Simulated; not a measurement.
# ZrSi3O8: the cell at several levels of theory, part 3 of 3

The system is ZrSi3O8 (tetragonal host), a generated structure that needn't be the ground state.

Plane waves. The steps go on from the part before.

**4. Relaxation with PBEsol**

The cell of step 2 is the starting point.

File input.yaml:

```yaml
crystal:
  lattice:
    - [3.5520766068, 0.0, 0.0]
    - [0.0, 5.7721728276, 0.0]
    - [0.0, 0.0, 6.3570643547]
  atoms:
    - { symbol: Si, position: [0.5, 0.2470106347, 0.5758608321] }
    - { symbol: Si, position: [0.0, 0.0, -0.0956891862] }
    - { symbol: O, position: [0.5, 0.0, 0.4354539076] }
    - { symbol: O, position: [0.0, 0.2071331587, 0.0860925213] }
    - { symbol: O, position: [0.0, 0.2320992053, 0.6666347837] }
    - { symbol: O, position: [0.5, 0.0, 0.8249820407] }
    - { symbol: Si, position: [0.5, 0.7529893653, 0.5758608321] }
    - { symbol: Zr, position: [0.0, 0.5, -0.0494132904] }
    - { symbol: O, position: [0.5, 0.5, 0.4292953455] }
    - { symbol: O, position: [0.0, 0.7928668413, 0.0860925213] }
    - { symbol: O, position: [0.0, 0.7679007947, 0.6666347837] }
    - { symbol: O, position: [0.5, 0.5, 0.7981949085] }
kpoints:
  mp_grid: { grid: [6, 4, 4] }
hamiltonian:
  xc: pbesol
scf:
  occupations: { method: fermi_dirac, width: 0.02 }
relax:
  f_tol: 0.005
  cell: {}
```

The program printed:

```text
Engine: dft, x86_64-unknown-linux-gnu
Pseudopotentials: kind: paw
Pseudopotential: Si, paw, valence charge 4, recommended cutoff 420 eV (normal), Si.paw
Pseudopotential: O, paw, valence charge 6, recommended cutoff 420 eV (normal), O.paw
Pseudopotential: Zr, paw, valence charge 12, recommended cutoff 420 eV (normal), Zr.paw
Functional definition: PBEsol
  exchange = pbesol_x
  correlation = pbesol_c
Crystal: 12 atoms, lattice volume = 130.340 Å³
Basis set: ecut = 420 eV, 2545 PW (Γ), exchange–correlation on 48×80×90 points (8 copies of the dense FFT grid, shifted against one another)
Bands: 48, of which v1, the nominal top of the filled ones, is band 36 counted from 1 (35 counted from 0)
Symmetry: 4 space group operations
Space group: Pmm2 (ITA 25), of the structure as read, at distance tolerance 5.1e-5 Å
k-points: 36 of 96 (time reversal used)
Non-local potential: Si, projectors of the file, l = 0: 2, l = 1: 2, l = 2: 2
Non-local potential: O, projectors of the file, l = 0: 2, l = 1: 2, l = 2: 1
Non-local potential: Zr, projectors of the file, l = 0: 3, l = 1: 2, l = 2: 2, l = 3: 2
PAW form: soft (Blöchl's): semilocal exchange-correlation on the pseudo side does not see the compensation charge
PAW frozen core: Si, regenerated for the run's functional, and the local potential with it (the file was generated under x = pbe(κ = 0.804, μ = 0.2195149727645171), c = pbe(β = 0.06672455060314922))
PAW frozen core: O, regenerated for the run's functional, and the local potential with it (the file was generated under x = pbe(κ = 0.804, μ = 0.2195149727645171), c = pbe(β = 0.06672455060314922))
PAW frozen core: Zr, regenerated for the run's functional, and the local potential with it (the file was generated under x = pbe(κ = 0.804, μ = 0.2195149727645171), c = pbe(β = 0.06672455060314922))
PAW one-centre angular grid: Si, 110 points (default); XC on 64 Gauss nodes
PAW one-centre angular grid: O, 110 points (default); XC on 64 Gauss nodes
PAW one-centre angular grid: Zr, 590 points (default); XC on 64 Gauss nodes
Initial density: superposition of atomic densities (neutral atoms: chi_scale 0, normalization atom), corrected by the library's trained network
Initial wavefunctions: pseudopotential atomic-orbital guess
Functional: x = pbesol(κ = 0.804, μ = 0.12345679012345678), c = pbesol(β = 0.046)
SCF iter   1: F=—  HF=-10490.800607 eV  |F-HF|=—  |Δ(HF+E_count)|=         —  Δρ=1.54e-2  dr2=2.52e-1  ethr=1.77e-3  ⟨swp⟩=7.5  Hψ=8178  notcnv=0  defer=19
preconditioner: auto → Resta (q_TF=auto, 2.471 Å⁻¹)  ε∞=3.9  [insulator: Δε(μ)=3.692 eV  Ē_g=15.965 eV  σ=0.020 eV  W_gap=1.00  n_scr=38 (ndim 8)  ℏωp=27.2 eV  f_vac=0.067  D(μ)=0.00/eV (n_scr^D=0)  ε∞_Penn≈3.9]
SCF iter   2: F=—  HF=-10490.733844 eV  |F-HF|=—  |Δ(HF+E_count)|=   6.68e-2  Δρ=3.13e-3  dr2=8.39e-3  ethr=3.50e-4  ⟨swp⟩=2.2  Hψ=3095  notcnv=0  defer=166
SCF iter   3: F=—  HF=-10490.733370 eV  |F-HF|=—  |Δ(HF+E_count)|=   4.73e-4  Δρ=1.53e-3  dr2=1.95e-3  ethr=1.17e-5  ⟨swp⟩=2.0  Hψ=2619  notcnv=0  defer=166
SCF iter   4: F=—  HF=-10490.733651 eV  |F-HF|=—  |Δ(HF+E_count)|=   2.81e-4  Δρ=7.50e-4  dr2=7.20e-4  ethr=2.71e-6  ⟨swp⟩=2.0  Hψ=2623  notcnv=0  defer=166
SCF iter   5: F=—  HF=-10490.733614 eV  |F-HF|=—  |Δ(HF+E_count)|=   3.78e-5  Δρ=1.51e-4  dr2=2.93e-5  ethr=1.00e-6  ⟨swp⟩=2.2  Hψ=2331  notcnv=0  defer=166
SCF iter   6: F=—  HF=-10490.733547 eV  |F-HF|=—  |Δ(HF+E_count)|=   6.70e-5  Δρ=9.05e-5  dr2=9.65e-6  ethr=4.07e-8  ⟨swp⟩=2.0  Hψ=2645  notcnv=0  defer=166
SCF iter   7: F=—  HF=-10490.733548 eV  |F-HF|=—  |Δ(HF+E_count)|=   1.18e-6  Δρ=1.95e-5  dr2=5.89e-7  ethr=1.34e-8  ⟨swp⟩=2.0  Hψ=2561  notcnv=0  defer=166
SCF iter   8: F=-10490.733548 eV  HF=-10490.733548 eV  |F-HF|=2.29e-8  |Δ(HF+E_count)|=   5.89e-7  Δρ=6.83e-6  dr2=7.02e-8  ethr=1.39e-10  ⟨swp⟩=5.0  Hψ=6495  notcnv=0
SCF 1 converged in 8 iterations: F = -10490.733548 eV  dr2 = 7.02e-8
relax step   1: F+E_penalty+E_count = -10490.73354841 eV  Δ(F+E_penalty+E_count) = +0.000e0 eV  max|allowed force component| = 2.197e-1 eV/Å  Δτ_max = 0.0000 Å  P = -4.823 GPa  Ω = 130.340 Å³  (8 SCF iters, dr2 threshold 1.00e-7 eV, accepted)
[... from here on, the SCF cycles and remarks between the steps are left out ...]
relax step   2: F+E_penalty+E_count = -10490.82606627 eV  Δ(F+E_penalty+E_count) = -9.252e-2 eV  max|allowed force component| = 2.787e-1 eV/Å  Δτ_max = 0.0794 Å  P = -1.273 GPa  Ω = 124.004 Å³  energy of the carried Pulay correction = +3.200e-2 eV  (7 SCF iters, dr2 threshold 1.20e-6 eV, accepted)
relax step   3: F+E_penalty+E_count = -10490.85782913 eV  Δ(F+E_penalty+E_count) = -3.176e-2 eV  max|allowed force component| = 2.948e-1 eV/Å  Δτ_max = 0.0416 Å  P = +0.810 GPa  Ω = 120.645 Å³  energy of the carried Pulay correction = +4.962e-2 eV  (7 SCF iters, dr2 threshold 1.20e-6 eV, accepted)
relax step   4: F+E_penalty+E_count = -10490.86474838 eV  Δ(F+E_penalty+E_count) = -6.919e-3 eV  max|allowed force component| = 1.483e-1 eV/Å  Δτ_max = 0.0147 Å  P = +0.637 GPa  Ω = 120.368 Å³  energy of the carried Pulay correction = +5.110e-2 eV  (5 SCF iters, dr2 threshold 1.20e-6 eV, accepted)
relax step   5: F+E_penalty+E_count = -10490.86510728 eV  Δ(F+E_penalty+E_count) = -3.589e-4 eV  max|allowed force component| = 4.250e-1 eV/Å  Δτ_max = 0.0379 Å  P = -0.509 GPa  Ω = 119.803 Å³  energy of the carried Pulay correction = +5.411e-2 eV  (6 SCF iters, dr2 threshold 1.20e-6 eV, rejected (line search))
relax step   6: F+E_penalty+E_count = -10490.86895930 eV  Δ(F+E_penalty+E_count) = -4.211e-3 eV  max|allowed force component| = 4.146e-2 eV/Å  Δτ_max = 0.0184 Å  P = -0.037 GPa  Ω = 120.152 Å³  energy of the carried Pulay correction = +5.224e-2 eV  (11 SCF iters, accepted)
relax step   7: F+E_penalty+E_count = -10490.87207905 eV  Δ(F+E_penalty+E_count) = -3.120e-3 eV  max|allowed force component| = 2.858e-2 eV/Å  Δτ_max = 0.0119 Å  P = -0.031 GPa  Ω = 119.693 Å³  energy of the carried Pulay correction = +5.470e-2 eV  (6 SCF iters, dr2 threshold 1.07e-7 eV, accepted)
relax step   8: F+E_penalty+E_count = -10490.87779751 eV  Δ(F+E_penalty+E_count) = -5.718e-3 eV  max|allowed force component| = 3.615e-2 eV/Å  Δτ_max = 0.0224 Å  P = +0.089 GPa  Ω = 118.732 Å³  energy of the carried Pulay correction = +5.987e-2 eV  (6 SCF iters, dr2 threshold 6.75e-8 eV, accepted)
relax step   9: F+E_penalty+E_count = -10490.87701209 eV  Δ(F+E_penalty+E_count) = +7.854e-4 eV  max|allowed force component| = 1.014e-2 eV/Å  Δτ_max = 0.0020 Å  P = -0.019 GPa  Ω = 118.892 Å³  energy of the carried Pulay correction = +5.900e-2 eV  (5 SCF iters, dr2 threshold 8.35e-8 eV, accepted)
relax step  10: F+E_penalty+E_count = -10490.87695012 eV  Δ(F+E_penalty+E_count) = +6.197e-5 eV  max|allowed force component| = 5.039e-3 eV/Å  Δτ_max = 0.0006 Å  P = -0.005 GPa  Ω = 118.905 Å³  energy of the carried Pulay correction = +5.893e-2 eV  (6 SCF iters, dr2 threshold 6.43e-9 eV, accepted)
relax step  11: F+E_penalty+E_count = -10490.87699029 eV  Δ(F+E_penalty+E_count) = -4.018e-5 eV  max|allowed force component| = 2.583e-3 eV/Å  Δτ_max = 0.0004 Å  P = -0.005 GPa  Ω = 118.898 Å³  energy of the carried Pulay correction = +5.897e-2 eV  (5 SCF iters, dr2 threshold 1.59e-9 eV, accepted)
relax step  12: F+E_penalty+E_count = -10490.84752050 eV  Δ(F+E_penalty+E_count) = +2.947e-2 eV  max|allowed force component| = 4.546e-3 eV/Å  Δτ_max = 0.0000 Å  P = -0.508 GPa  Ω = 118.898 Å³  stress off target by 7.40e-1 GPa  SCF on the basis re-selected at this cell (its energy is not comparable with the rows above)  (7 SCF iters)
relax step  13: F+E_penalty+E_count = -10490.86644795 eV  Δ(F+E_penalty+E_count) = -1.893e-2 eV  max|allowed force component| = 8.311e-2 eV/Å  Δτ_max = 0.0803 Å  P = +0.437 GPa  Ω = 115.430 Å³  energy of the carried Pulay correction = +1.816e-2 eV  (6 SCF iters, dr2 threshold 1.20e-6 eV, accepted)
relax step  14: F+E_penalty+E_count = -10490.85311326 eV  Δ(F+E_penalty+E_count) = +1.333e-2 eV  max|allowed force component| = 4.390e-1 eV/Å  Δτ_max = 0.0248 Å  P = -0.097 GPa  Ω = 115.833 Å³  energy of the carried Pulay correction = +1.617e-2 eV  (6 SCF iters, dr2 threshold 1.13e-6 eV, rejected (line search))
relax step  15: F+E_penalty+E_count = -10490.86602046 eV  Δ(F+E_penalty+E_count) = +4.275e-4 eV  max|allowed force component| = 3.329e-2 eV/Å  Δτ_max = 0.0068 Å  P = +0.031 GPa  Ω = 115.872 Å³  energy of the carried Pulay correction = +1.593e-2 eV  (9 SCF iters, accepted)
relax step  16: F+E_penalty+E_count = -10490.86273089 eV  Δ(F+E_penalty+E_count) = +3.290e-3 eV  max|allowed force component| = 2.948e-2 eV/Å  Δτ_max = 0.0300 Å  P = +0.240 GPa  Ω = 116.876 Å³  energy of the carried Pulay correction = +1.075e-2 eV  (6 SCF iters, dr2 threshold 1.22e-7 eV, accepted)
relax step  17: F+E_penalty+E_count = -10490.86238643 eV  Δ(F+E_penalty+E_count) = +3.445e-4 eV  max|allowed force component| = 9.732e-3 eV/Å  Δτ_max = 0.0017 Å  P = -0.007 GPa  Ω = 116.965 Å³  energy of the carried Pulay correction = +1.029e-2 eV  (6 SCF iters, dr2 threshold 3.69e-7 eV, accepted)
relax step  18: F+E_penalty+E_count = -10490.86242629 eV  Δ(F+E_penalty+E_count) = -3.986e-5 eV  max|allowed force component| = 2.335e-3 eV/Å  Δτ_max = 0.0006 Å  P = -0.002 GPa  Ω = 116.959 Å³  energy of the carried Pulay correction = +1.032e-2 eV  (6 SCF iters, dr2 threshold 8.52e-9 eV, accepted)
relax step  19: F+E_penalty+E_count = -10490.85329898 eV  Δ(F+E_penalty+E_count) = +9.127e-3 eV  max|allowed force component| = 2.334e-3 eV/Å  Δτ_max = 0.0000 Å  P = -0.094 GPa  Ω = 116.959 Å³  stress off target by 2.03e-1 GPa  SCF on the basis re-selected at this cell (its energy is not comparable with the rows above)  (6 SCF iters)
relax step  20: F+E_penalty+E_count = -10490.85567384 eV  Δ(F+E_penalty+E_count) = -2.375e-3 eV  max|allowed force component| = 2.835e-3 eV/Å  Δτ_max = 0.0093 Å  P = -0.012 GPa  Ω = 116.581 Å³  energy of the carried Pulay correction = +2.072e-3 eV  (6 SCF iters, dr2 threshold 1.03e-7 eV, accepted)
relax step  21: F+E_penalty+E_count = -10490.85343265 eV  Δ(F+E_penalty+E_count) = +2.241e-3 eV  max|allowed force component| = 2.749e-3 eV/Å  Δτ_max = 0.0000 Å  P = -0.025 GPa  Ω = 116.581 Å³  stress off target by 5.95e-2 GPa  SCF on the basis re-selected at this cell (its energy is not comparable with the rows above)  (9 SCF iters)
relax step  22: F+E_penalty+E_count = -10490.85427860 eV  Δ(F+E_penalty+E_count) = -8.460e-4 eV  max|allowed force component| = 6.397e-4 eV/Å  Δτ_max = 0.0038 Å  P = -0.004 GPa  Ω = 116.437 Å³  energy of the carried Pulay correction = +8.050e-4 eV  (6 SCF iters, dr2 threshold 8.84e-9 eV, accepted)
relax step  23: F+E_penalty+E_count = -10490.85346561 eV  Δ(F+E_penalty+E_count) = +8.130e-4 eV  max|allowed force component| = 6.869e-4 eV/Å  Δτ_max = 0.0000 Å  P = -0.006 GPa  Ω = 116.437 Å³  stress off target by 1.75e-2 GPa  SCF on the basis re-selected at this cell (its energy is not comparable with the rows above)  (8 SCF iters)
basis re-selected at this cell: Δ(F+E_penalty+E_count) = +8.130e-4 eV, ΔP = -0.003 GPa vs the last step (what re-selecting the basis moved, of the pressure what is left beyond the Pulay correction that the steps carried, after the strain that the cell walked since its last selection, with what the two solves' SCF thresholds leave and, on support functions, any second-order correction that the steps lacked; it is no measure of the basis error at this ecutwfc). This SCF's stress stands 1.75e-2 GPa from its target on what of the cell is left free (relax.cell.stress_tol is 5.00e-2 GPa) and its largest allowed force component is 6.87e-4 eV/Å (relax.f_tol is 5.00e-3 eV/Å): within both
SCF converged after 8 iterations
Free energy (F): -10490.853466 eV
Harris-Foulkes:  -10490.853466 eV  (|F-HF|=0.00e0)
Internal energy: -10490.853466 eV  (E = F + TS)
E sigma→0 (E₀):  -10490.853466 eV
Fermi energy:    10.301509 eV
--- Per-component energies (eV) ---
  E_band       = -96.857393
  E_kinetic    = 1894.176362
  E_local      = -3599.856636  (includes V_loc(G=0)·N_el)
  E_nonlocal   = 530.772441
  E_hartree    = 1273.665547
  E_xc         = -916.598874
  E_vxc        = -1091.827282  (∫ρ·V_xc dr)
  E_paw        = -5617.982091  (= ΣΔE_a)
  E_vpaw       = -377.473346  (= ΣTr[D̂ρ^β])
  E_aug_tail   = 0.019973  (compensation charges beyond the density's cutoff)
  E_ewald      = -4055.592894
  E_core_change = 0.542706  (= ΣΔE_core)
  E_smearing   = -0.000000  (= −TS)
  E_closure    = -0.000000  (closes the sum)
  Σ components = -10490.853466   (vs F -10490.853466, Δ=0.00e0)
--- Forces (eV/Å), atoms counted from 1 ---
  atom   1  Si    -0.00000000     0.00008533    -0.00024386
  atom   2  Si     0.00000000     0.00000000     0.00068686
  atom   3  O      0.00000000    -0.00000000    -0.00015512
  atom   4  O     -0.00000000    -0.00045932     0.00019425
  atom   5  O      0.00000000     0.00014254    -0.00017922
  atom   6  O      0.00000000     0.00000000    -0.00002160
  atom   7  Si    -0.00000000    -0.00008533    -0.00024386
  atom   8  Zr     0.00000000    -0.00000000    -0.00002409
  atom   9  O      0.00000000    -0.00000000    -0.00036637
  atom  10  O     -0.00000000     0.00045932     0.00019425
  atom  11  O      0.00000000    -0.00014254    -0.00017922
  atom  12  O      0.00000000    -0.00000000     0.00033808
  max |Σ_I F_I| component: 1.12e-7 eV/Å
--- Stress (GPa, compression-positive) ---
       -0.001209       0.000000       0.000000
        0.000000      -0.000026       0.000000
        0.000000       0.000000      -0.017542
  P = ⅓ Tr σ = -0.0063 GPa (-0.063 kbar)
--- Band table (eV; the first three rows and the last of 36) ---
  k-point 0: bands = ["-38.5183", "-17.3779", "-17.0666", "-16.7360", "-12.2917", "-10.3232", "-10.0475", "-9.3331", "-8.9653", "-8.6567", "-8.5425", "-7.1630", "0.7017", "0.7326", "1.6909", "2.1258", "2.7248", "2.7361", "3.0605", "3.2393", "3.7541", "3.9280", "4.9439", "5.0036", "5.5168", "5.5913", "5.9629", "6.4658", "6.5336", "6.9205", "6.9421", "7.2634", "7.6130", "7.9378", "8.1443", "8.4537", "12.1016", "13.0775", "14.0634", "14.1627", "14.7736", "15.3974", "16.1864", "16.8305", "16.9111", "18.1459", "18.6365", "18.8216"]
[... 3 lines left out ...]
--- Relaxed structure (19 steps of the walk, 17 accepted, 4 SCFs on fresh bases) ---
  F+E_penalty+E_count = -10490.85346561 eV   max|allowed force component| = 6.869e-4 eV/Å   (the final SCF, on the basis selected at the relaxed cell)
  cell:  # Å, volume = 116.4365 Å³
    - [3.5171224150016904, 1.2406898134515645e-32, 4.411590446492335e-33]
    - [2.0161378318743172e-32, 5.776518284311231, -3.1311350292008384e-17]
    - [7.895315185838993e-33, -3.448411452392596e-17, 5.731067993646509]
  atoms:
    - { symbol: Si, position: [0.5, 0.24665797711111462, 0.5612753991241786] }
    - { symbol: Si, position: [3.889990501897895e-35, 7.661724585921228e-19, -0.08374918848742274] }
    - { symbol: O, position: [0.5, -1.4976032414634958e-18, 0.41036542592002956] }
    - { symbol: O, position: [-8.277702111570387e-34, 0.20520580260750856, 0.1166553093550699] }
    - { symbol: O, position: [5.923234176211162e-35, 0.23302902609393863, 0.6599293685067392] }
    - { symbol: O, position: [0.5, 5.007140223423128e-19, 0.832579946465918] }
    - { symbol: Si, position: [0.5, 0.7533420228888854, 0.5612753991241786] }
    - { symbol: Zr, position: [3.889990501897924e-35, 0.5, -0.024023119471014712] }
    - { symbol: O, position: [0.5, 0.5, 0.39133648681054173] }
    - { symbol: O, position: [-4.219686611586875e-34, 0.7947941973924912, 0.1166553093550699] }
    - { symbol: O, position: [8.973099687681226e-35, 0.7669709739060612, 0.6599293685067392] }
    - { symbol: O, position: [0.5, 0.5, 0.7977702946899726] }
```

Wall time 74 s (1 × NVIDIA H100 80GB HBM3 with 2 threads of AMD EPYC 7R13 (Zen 3), shared host); peak host memory 1.3 GiB.

The path of the relaxation:

```
step  energy change (meV/atom)  largest force (eV/Å)  pressure (GPa)  volume (Å³/atom)
   1                       0.0                0.2197           -4.82            10.862
   2                      -7.7                0.2787           -1.27            10.334
   3                     -10.4                0.2948            0.81            10.054
   4                     -10.9                0.1483            0.64            10.031
  5*                     -11.0                0.4250           -0.51             9.984
   6                     -11.3                0.0415           -0.04            10.013
   7                     -11.5                0.0286           -0.03             9.974
   8                     -12.0                0.0362            0.09             9.894
   9                     -12.0                0.0101           -0.02             9.908
  10                     -12.0                0.0050           -0.01             9.909
  11                     -12.0                0.0026            0.00             9.908
  12                      -9.5                0.0045           -0.51             9.908
  13                     -11.1                0.0831            0.44             9.619
 14*                     -10.0                0.4390           -0.10             9.653
  15                     -11.0                0.0333            0.03             9.656
  16                     -10.8                0.0295            0.24             9.740
  17                     -10.7                0.0097           -0.01             9.747
  18                     -10.7                0.0023            0.00             9.747
  19                     -10.0                0.0023           -0.09             9.747
  20                     -10.2                0.0028           -0.01             9.715
  21                     -10.0                0.0027           -0.02             9.715
  22                     -10.1                0.0006            0.00             9.703
  23                     -10.0                0.0007           -0.01             9.703
```

A star marks a trial step that the optimiser took back.

Steps 12, 19, 21, 23 solve the same cell on a plane-wave basis chosen anew, so the energy can jump there without a move.

The table lists every geometry solved, with passes on a fresh basis, whose energies don't compare exactly with the rows above.

Edges and angles are those of the input's own cell, so that the axes keep their names.

```
                       before   after    change
                a (Å)   3.552   3.517   -0.98 %
                b (Å)   5.772   5.777   +0.08 %
                c (Å)   6.357   5.731   -9.85 %
                α (°)  90.000  90.000   +0.00 %
                β (°)  90.000  90.000   +0.00 %
                γ (°)  90.000  90.000   +0.00 %
     volume (Å³/atom)  10.862   9.703  -10.67 %
shortest distance (Å)   1.663   1.651   -0.74 %
          space group    Pmm2    Pmm2      same
```

**5. Results**

What follows sums up all 3 parts.

```
 level  a (Å)  b (Å)  c (Å)  volume (Å³/atom)  space group  SCF geometries
   PBE  3.552  5.772  6.357            10.862         Pmm2              52
r2SCAN  3.470  5.814  5.746             9.659         Pmm2              15
PBEsol  3.517  5.777  5.731             9.703         Pmm2              23
```

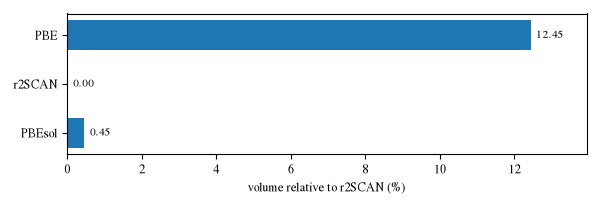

Relaxed volume of each level against r2SCAN.

What this shows: From the start to the first minimum the volume moved by +51.6 %. The volume runs from r2SCAN (least) to PBE (most), a spread of 12.4 %, or 4.0 % in length if all axes shared it alike. The meshes differ: PBE 8×4×6, r2SCAN 6×4×4, PBEsol 6×4×4.
